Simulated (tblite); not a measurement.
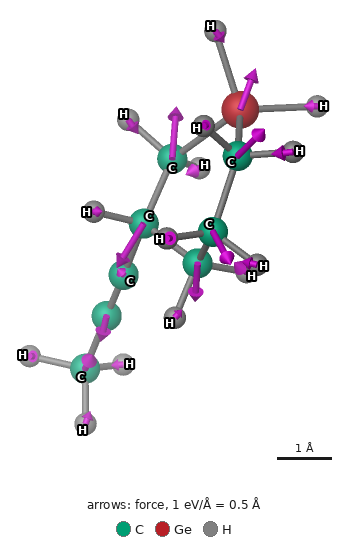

Starting geometry of C₈H₁₄Ge with the computed forces as purple arrows. The picture is a ball-and-stick view, seen from a free direction.

Level of theory: tblite 0.8.0, GFN2-xTB geometry optimisation, gas phase. 

Q: What follows when this structure is relaxed?

A: It isn't relaxed: the largest force vector, on a C atom, is 2.34 eV/Å. The final displacements have little in common with the starting forces (cosine between the two patterns 0.08). Over 130 geometry steps the energy falls by 16.7 kcal/mol. The atom that moves furthest after the best rigid fit is an H atom (1.37 Å). By element the largest moves are H 1.37 Å, C 0.44 Å, Ge 0.43 Å. Some distances before and after: C–Ge 3.003 → 3.213 Å, C–C 1.476 → 1.533 Å, C–Ge 1.918 → 1.975 Å, Ge–H 1.560 → 1.508 Å. Bond angles that change, for instance: C–C–Ge 115.6° → 109.3°, Ge–C–H 106.0° → 112.3°, H–C–H 114.9° → 108.9°. Among other motions, torsion angles change about C–Ge by about 65°, C–C by about 55°, C–Ge by about 50°.

Timing: the GFN2-xTB geometry optimisation behind this (23 atoms in its input) took 1 s of wall time on one thread of Arm Neoverse V2, with a peak memory of 0.18 GiB. The host was shared with other jobs.
